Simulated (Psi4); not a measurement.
# Geometry relaxation of CHF3 (part 1 of 4)

- system: CHF3
- method: PBE0/cc-pVDZ, RKS (Psi4 1.11)

The geometry comes from this level: PBE0-D4/def2-TZVP.

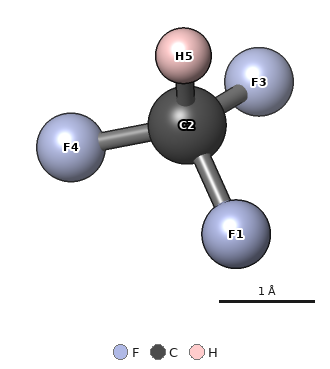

Fig. 1: The input geometry (ball-and-stick view, seen at a tilt; atoms are numbered from 1 in the order of the input). Bond lengths as drawn: C–F 1.33 Å and C–H 1.09 Å.

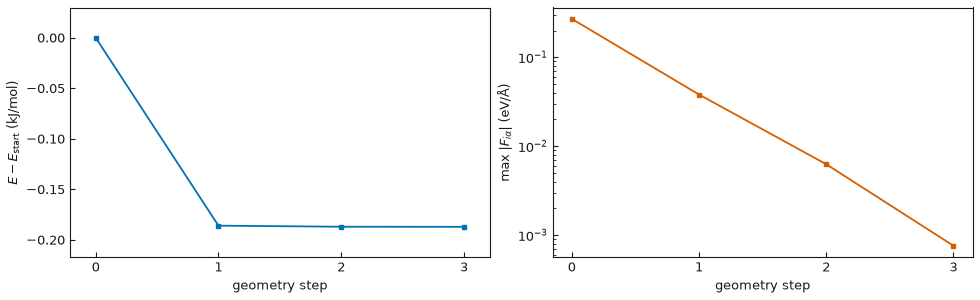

Fig. 2: Progress of the relaxation, step by step (steps are counted from 0). After 3 geometry steps the energy has fallen by 0.19 kJ/mol. The largest force component goes from 0.27 to 0.00076 eV/Å. The largest move after the best rigid fit is that of H5, 0.008 Å. By element the largest moves are H 0.008 Å, F 0.004 Å, C 0.001 Å. Distances before and after: C2–H5 1.093 → 1.101 Å. (Atoms are counted from 1 in the order of the input.)

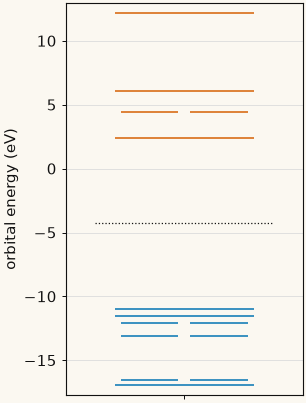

Fig. 3: Orbital energies near the frontier; the dotted line parts filled from empty levels, and levels within 0.02 eV of each other stand side by side. Highest filled −10.96 eV, lowest empty 2.41 eV, 13.37 eV apart.

These pictures come from the run below.

## Input file (calc.dat)
```
memory 1.6 GB

molecule {
  0 1
  F     -0.668650    -0.329700     1.079190
  C      0.019500     0.056360     0.006820
  F      1.047350    -0.773770    -0.157470
  F     -0.772570    -0.035090    -1.059420
  H      0.374370     1.082210     0.130870
  symmetry c1
}

set basis cc-pVDZ
set puream true
set scf_type pk
set dft_radial_points 99
set dft_spherical_points 590
set g_convergence gau_tight
set geom_maxiter 50

result, w = optimize('pbe0', return_wfn=True)
```

Command:
```bash
psi4 calc.dat calc.out -n 1
```

## What the program printed
```
Psi4 1.11 release

gradient() will perform analytic gradient computation.

   => Loading Basis Set <=

    Name: CC-PVDZ
    Role: ORBITAL
    Keyword: BASIS

         ---------------------------------------------------------
                                   SCF
                              RKS Reference
                        1 Threads,   1525 MiB Core
         ---------------------------------------------------------

  ==> Geometry <==

    Molecular point group: c1
    Full point group: C1

    Geometry (in Angstrom), charge = 0, multiplicity = 1:

       Center              X                  Y                   Z               Mass
    ------------   -----------------  -----------------  -----------------  -----------------
         F           -0.570488518238    -0.045943392691     1.113507741652    18.998403162730
         C            0.117661481762     0.340116607309     0.041137741652    12.000000000000
         F            1.145511481762    -0.490013392691    -0.123152258348    18.998403162730
         F           -0.674408518238     0.248666607309    -1.025102258348    18.998403162730
         H            0.472531481762     1.365966607309     0.165187741652     1.007825032230

  Running in c1 symmetry.

  Rotational constants: A =      0.34634  B =      0.34634  C =      0.18995 [cm^-1]
  Rotational constants: A =  10383.15906  B =  10382.94426  C =   5694.66968 [MHz]
  Nuclear repulsion =  133.952934315841190

  Charge       = 0
  Multiplicity = 1
  Electrons    = 34
  Nalpha       = 17
  Nbeta        = 17

  ==> Algorithm <==

  SCF Algorithm Type is PK.
  DIIS enabled.
  MOM disabled.
  Fractional occupation disabled.
  Guess Type is SAD.
  Energy threshold   = 1.00e-08
  Density threshold  = 1.00e-08
  Integral threshold = 1.00e-12

  ==> Primary Basis <==

  Basis Set: CC-PVDZ
    Blend: CC-PVDZ
    Number of shells: 27
    Number of basis functions: 61
    Number of Cartesian functions: 65
    Spherical Harmonics?: true
    Max angular momentum: 2

  ==> DFT Potential <==

   => LibXC <=

    Version 7.1.2

   => Composite Functional: PBE0 <=

    PBE0 Hyb-GGA Exchange-Correlation Functional

    Deriv               =              1
    GGA                 =           TRUE
    Meta                =          FALSE

    Exchange Hybrid     =           TRUE
    MP2 Hybrid          =          FALSE

   => Exchange Functionals <=

    0.7500   Perdew, Burke & Ernzerhof

   => Exact (HF) Exchange <=

    0.2500               HF

   => Correlation Functionals <=

    1.0000   Perdew, Burke & Ernzerhof

   => LibXC Density Thresholds  <==

    XC_HYB_GGA_XC_PBEH:  1.00E-15

   => Molecular Quadrature <=

    Radial Scheme          =       TREUTLER
    Pruning Scheme         =           NONE
    Nuclear Scheme         =       TREUTLER

    Blocking Scheme        =         OCTREE
    BS radius alpha        =              1
    Pruning alpha          =              1
    Radial Points          =             99
    Spherical Points       =            590
    Total Points           =         280553
    Total Blocks           =           2109
    Max Points             =            256
    Max Functions          =             61
    Weights Tolerance      =       1.00E-15

  ==> Integral Setup <==

  Using in-core PK algorithm.
   Calculation information:
      Number of atoms:                   5
      Number of AO shells:              27
      Number of primitives:             93
      Number of atomic orbitals:        65
      Number of basis functions:        61

      Integral cutoff                 1.00e-12
      Number of threads:                 1

  Performing in-core PK
  Using 3577772 doubles for integral storage.
  We computed 71294 shell quartets total.
  Whereas there are 71631 unique shell quartets.

  ==> DiskJK: Disk-Based J/K Matrices <==

    J tasked:                  Yes
    K tasked:                  Yes
    wK tasked:                  No
    Memory [MiB]:              686
    Schwarz Cutoff:          1E-12

  Cached 100.0% of DFT collocation blocks in 0.447 [GiB].

  Minimum eigenvalue in the overlap matrix is 1.7943825838E-02.
  Reciprocal condition number of the overlap matrix is 4.6736762742E-03.
    Using symmetric orthogonalization.

  ==> Pre-Iterations <==

  SCF Guess: Superposition of Atomic Densities via on-the-fly atomic UHF (no occupation information).

   -------------------------
    Irrep   Nso     Nmo
   -------------------------
     A         61      61
   -------------------------
    Total      61      61
   -------------------------

  ==> Iterations <==

                        Total Energy        Delta E     RMS |[F,P]|

   @RKS iter SAD:  -337.67622138588359   -3.37676e+02   0.00000e+00
   @RKS iter   1:  -337.88607905358623   -2.09858e-01   6.23686e-03 ADIIS/DIIS
   @RKS iter   2:  -337.86516459440196    2.09145e-02   7.56353e-03 ADIIS/DIIS
   @RKS iter   3:  -337.92859352913541   -6.34289e-02   5.15250e-04 ADIIS/DIIS
   @RKS iter   4:  -337.92900642436018   -4.12895e-04   1.17077e-04 ADIIS/DIIS
   @RKS iter   5:  -337.92902613446194   -1.97101e-05   1.18803e-05 DIIS
   @RKS iter   6:  -337.92902631972947   -1.85268e-07   1.14854e-06 DIIS
   @RKS iter   7:  -337.92902632141056   -1.68109e-09   1.67466e-07 DIIS
   @RKS iter   8:  -337.92902632145331   -4.27463e-11   2.47530e-08 DIIS
   @RKS iter   9:  -337.92902632145331    0.00000e+00   2.07789e-08 DIIS
   @RKS iter  10:  -337.92902632145393   -6.25278e-13   1.63937e-09 DIIS
  Energy and wave function converged.

  ==> Post-Iterations <==

   Electrons on quadrature grid:
      Ntotal   =   33.9999998992 ; deviation = -1.008e-07

    Orbital Energies [Eh]
    ---------------------

    Doubly Occupied:

       1A    -24.815211     2A    -24.815194     3A    -24.815191
       4A    -10.472503     5A     -1.353886     6A     -1.262544
       7A     -1.262540     8A     -0.739291     9A     -0.623010
      10A     -0.609303    11A     -0.609302    12A     -0.481957
      13A     -0.481956    14A     -0.444783    15A     -0.444782
      16A     -0.422421    17A     -0.402732

    Virtual:

      18A      0.090238    19A      0.165823    20A      0.165823
      21A      0.227284    22A      0.447771    23A      0.447774
      24A      0.452368    25A      0.566261    26A      0.742890
      27A      0.984128    28A      0.984132    29A      1.065217
      30A      1.065221    31A      1.145144    32A      1.235559
      33A      1.235559    34A      1.341772    35A      1.352694
      36A      1.352698    37A      1.364004    38A      1.672851
      39A      1.685808    40A      1.685824    41A      1.757961
      42A      1.757978    43A      2.216028    44A      2.216042
      45A      2.305114    46A      2.605452    47A      3.502339
      48A      3.535856    49A      3.535857    50A      3.541451
      51A      3.546619    52A      3.546621    53A      3.555758
      54A      3.675563    55A      3.675566    56A      3.872943
      57A      4.030190    58A      4.030195    59A      4.042476
      60A      4.110842    61A      4.110845

    Final Occupation by Irrep:
              A
    DOCC [    17 ]
    NA   [    17 ]
    NB   [    17 ]

  @RKS Final Energy:  -337.92902632145393

   => Energetics <=

    Nuclear Repulsion Energy =            133.9529343158411905
    One-Electron Energy =                -735.7185143942874674
    Two-Electron Energy =                 291.8175074076455076
    DFT Exchange-Correlation Energy =     -27.9809536506531593
    Empirical Dispersion Energy =           0.0000000000000000
    VV10 Nonlocal Energy =                  0.0000000000000000
    Total Energy =                       -337.9290263214539323

Computation Completed

Properties will be evaluated at   0.000000,   0.000000,   0.000000 [a0]

Properties computed using the SCF density matrix

 Multipole Moments:

 ------------------------------------------------------------------------------------
     Multipole            Electronic (a.u.)      Nuclear  (a.u.)        Total (a.u.)
 ------------------------------------------------------------------------------------

 L = 1.  Multiply by 2.5417464519 to convert [e a0] to [Debye]
 Dipole X            :         -0.3472099            0.5367396            0.1895297
 Dipole Y            :         -1.0037172            1.5515684            0.5478512
 Dipole Z            :         -0.1213590            0.1876370            0.0662779
 Magnitude           :                                                    0.5834854

 ------------------------------------------------------------------------------------

	total time  =          9 seconds =       0.15 minutes

         ------------------------------------------------------------
                                   SCF GRAD
         ------------------------------------------------------------

  ==> Geometry <==

    Molecular point group: c1
    Full point group: C1

    Geometry (in Angstrom), charge = 0, multiplicity = 1:

       Center              X                  Y                   Z               Mass
    ------------   -----------------  -----------------  -----------------  -----------------
         F           -0.570488518238    -0.045943392691     1.113507741652    18.998403162730
         C            0.117661481762     0.340116607309     0.041137741652    12.000000000000
         F            1.145511481762    -0.490013392691    -0.123152258348    18.998403162730
         F           -0.674408518238     0.248666607309    -1.025102258348    18.998403162730
         H            0.472531481762     1.365966607309     0.165187741652     1.007825032230

  Nuclear repulsion =  133.952934315841190

  ==> Basis Set <==

  Basis Set: CC-PVDZ
    Blend: CC-PVDZ
    Number of shells: 27
    Number of basis functions: 61
    Number of Cartesian functions: 65
    Spherical Harmonics?: true
    Max angular momentum: 2

  ==> DirectJKGrad: Integral-Direct SCF Gradients <==

    Gradient:                    1
    J tasked:                  Yes
    K tasked:                  Yes
    wK tasked:                  No
    Integrals threads:           1
    Schwarz Cutoff:          1E-12

   => Molecular Quadrature <=

    Radial Scheme          =       TREUTLER
    Pruning Scheme         =           NONE
    Nuclear Scheme         =       TREUTLER

    Blocking Scheme        =         OCTREE
    BS radius alpha        =              1
    Pruning alpha          =              1
    Radial Points          =             99
    Spherical Points       =            590
    Total Points           =         280553
    Total Blocks           =           2109
    Max Points             =            256
    Max Functions          =             61
    Weights Tolerance      =       1.00E-15

  -Total Gradient:
     Atom            X                  Y                   Z
    ------   -----------------  -----------------  -----------------
       1        0.001723140963     0.000999198290    -0.002639034914
       2        0.000653885540     0.001882975978     0.000234671227
       3       -0.002506944730     0.002092987292     0.000416062077
       4        0.001969575739     0.000282320196     0.002641605887
       5       -0.001826509179    -0.005274392917    -0.000640183163

	total time  =          4 seconds =       0.07 minutes

    			-----------------------------------------

    			 OPTKING 3.0: for geometry optimizations

    			        with contributions from

    			-----------------------------------------

	                            ===> Fragment 1 <==

	 Z (Atomic Numbers)          Masses                          Geom
	       9.000000            18.998403         -1.07806706 -0.08682043  2.10422467
	       6.000000            12.000000          0.22234798  0.64272724  0.07773907
	       9.000000            18.998403          2.16470297 -0.92599111 -0.23272404
	       9.000000            18.998403         -1.27444740  0.46991178 -1.93716252
	       1.000000             1.007825          0.89295509  2.58130278  0.31215959

	 - Coordinate -           - BOHR/RAD -       - ANG/DEG -
	 R(1,2)           =         2.515942           1.331379
	 R(2,3)           =         2.515951           1.331384
	 R(2,4)           =         2.515967           1.331392
	 R(2,5)           =         2.064641           1.092561
	 B(1,2,3)         =         1.894020         108.519358
	 B(1,2,4)         =         1.894030         108.519948
	 B(1,2,5)         =         1.926975         110.407506
	 B(3,2,4)         =         1.894033         108.520070
	 B(3,2,5)         =         1.926973         110.407430
	 B(4,2,5)         =         1.926932         110.405065
	 O(1,2,3,4)       =        -0.995854         -57.058207
	 O(1,2,3,5)       =         0.946999          54.259068
	 O(1,2,4,5)       =        -0.947010         -54.259700
	 O(3,2,1,4)       =         0.995852          57.058144
	 O(3,2,1,5)       =        -0.947000         -54.259108
	 O(3,2,4,5)       =         0.947010          54.259658
	 O(4,2,1,3)       =        -0.995847         -57.057839
	 O(4,2,1,5)       =         0.947032          54.260963
	 O(4,2,3,5)       =        -0.947031         -54.260880
	 O(5,2,1,3)       =         0.931085          53.347226
	 O(5,2,1,4)       =        -0.931121         -53.349286
	 O(5,2,3,4)       =         0.931121          53.349300

	        --- Internal Coordinate Step in ANG or DEG, aJ/ANG or AJ/DEG ---
	-------------------------------------------------------------------------------
	           Coordinate      Previous         Force          Change          New
	           ----------      --------        ------          ------        ------
	               R(1,2)       1.33138        0.02725        0.00296       1.33434
	               R(2,3)       1.33138        0.02715        0.00295       1.33433
	               R(2,4)       1.33139        0.02721        0.00295       1.33435
	               R(2,5)       1.09256        0.04627        0.00861       1.10117
	             B(1,2,3)     108.51936       -0.00000       -0.00872     108.51064
	             B(1,2,4)     108.51995       -0.00000       -0.00985     108.51010
	             B(1,2,5)     110.40751        0.00000        0.00840     110.41591
	             B(3,2,4)     108.52007       -0.00000       -0.01225     108.50782
	             B(3,2,5)     110.40743        0.00000        0.00887     110.41630
	             B(4,2,5)     110.40506        0.00000        0.01252     110.41758
	           O(1,2,3,4)     -57.05821       -0.00000       -0.02346     -57.08167
	           O(1,2,3,5)      54.25907       -0.00000       -0.00456      54.25451
	           O(1,2,4,5)     -54.25970        0.00000        0.00532     -54.25438
	           O(3,2,1,4)      57.05814        0.00000        0.02470      57.08285
	           O(3,2,1,5)     -54.25911        0.00000        0.00480     -54.25431
	           O(3,2,4,5)      54.25966       -0.00000       -0.00340      54.25626
	           O(4,2,1,3)     -57.05784       -0.00000       -0.02529     -57.08312
	           O(4,2,1,5)      54.26096       -0.00000       -0.00744      54.25352
	           O(4,2,3,5)     -54.26088        0.00000        0.00529     -54.25559
	           O(5,2,1,3)      53.34723       -0.00000       -0.01277      53.33446
	           O(5,2,1,4)     -53.34929        0.00000        0.01583     -53.33346
	           O(5,2,3,4)      53.34930       -0.00000       -0.01506      53.33424
	-------------------------------------------------------------------------------

	                                 ==> Convergence Check <==

	Measures of convergence in internal coordinates in au.

	Criteria marked as inactive (o), active & met (*), and active & unmet ( ).

	----------------------------------------------------------------------------------------------~
	   Step    Total Energy     Delta E     Max Force     RMS Force      Max Disp      RMS Disp   ~
	----------------------------------------------------------------------------------------------~
	  Convergence Criteria              o    1.50e-05 *    1.00e-05 *    6.00e-05 *    4.00e-05 *~
	----------------------------------------------------------------------------------------------~
	     1    -337.92902632   -3.38e+02 o    5.62e-03      1.71e-03      1.63e-02      4.04e-03    ~
	----------------------------------------------------------------------------------------------

Next Geometry in Ang
	Fragment 1 (Ang)

	    F  -0.5723742996  -0.0479034489   1.1156861350
	    C   0.1173408018   0.3392040780   0.0410264524
	    F   1.1473212763  -0.4929329363  -0.1236677180
	    F  -0.6765023267   0.2472989851  -1.0275447294
	    H   0.4750219570   1.3731263587   0.1660785682

    Structure for next step:
    Molecular point group: c1
    Full point group: C1

    Geometry (in Angstrom), charge = 0, multiplicity = 1:
```

Cost: the Psi4 run behind this (5 atoms in its input) needed 47 s of wall time on one thread of Intel Xeon at 2.7 GHz. The host was shared with other jobs.
